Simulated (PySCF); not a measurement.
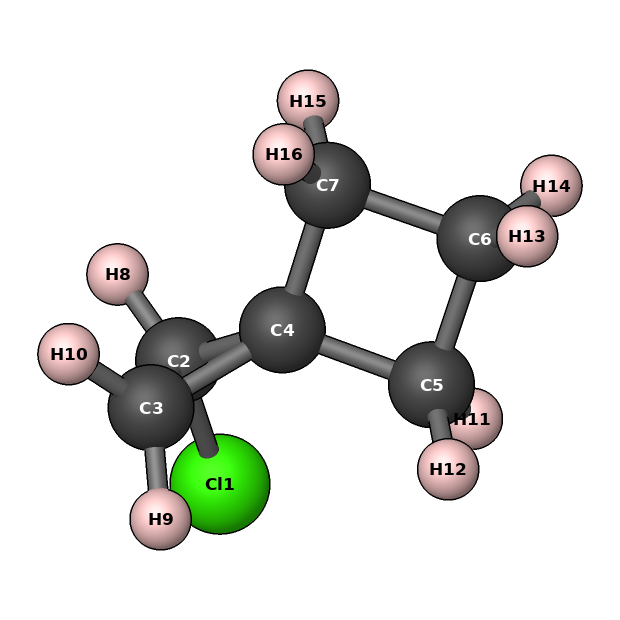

The computed structure is the end point of a PBE0-D3(BJ)/def2-SVP optimisation. No frequency run is at hand to confirm it as a minimum. Properties computed with GIAO PBE0/pcSseg-1 NMR shielding, non-relativistic, IEF-PCM benzene (PySCF 2.14.0). Principal shieldings σ11 ≤ σ22 ≤ σ33, span Ω = σ33 − σ11, skew κ = 3(σiso − σ22)/Ω.

Give the shielding tensors of the C atoms.

| atom | σ11 | σ22 | σ33 | σiso | Ω | κ |
| --- | --- | --- | --- | --- | --- | --- |
| C2 | 99.8 | 124.6 | 190.4 | 138.3 | 90.6 | 0.45 |
| C3 | 133.1 | 154.0 | 191.3 | 159.5 | 58.2 | 0.28 |
| C4 | 123.8 | 149.7 | 210.6 | 161.4 | 86.8 | 0.40 |
| C5 | 140.8 | 155.0 | 179.8 | 158.5 | 39.0 | 0.27 |
| C6 | 162.2 | 163.6 | 181.0 | 168.9 | 18.8 | 0.85 |
| C7 | 140.2 | 144.9 | 179.6 | 154.9 | 39.4 | 0.76 |

Shieldings and span in ppm.

Time and hardware: the PBE0/pcSseg-1 NMR shielding run behind this (16 atoms in its input) took 69 s on one thread (processor not recorded).
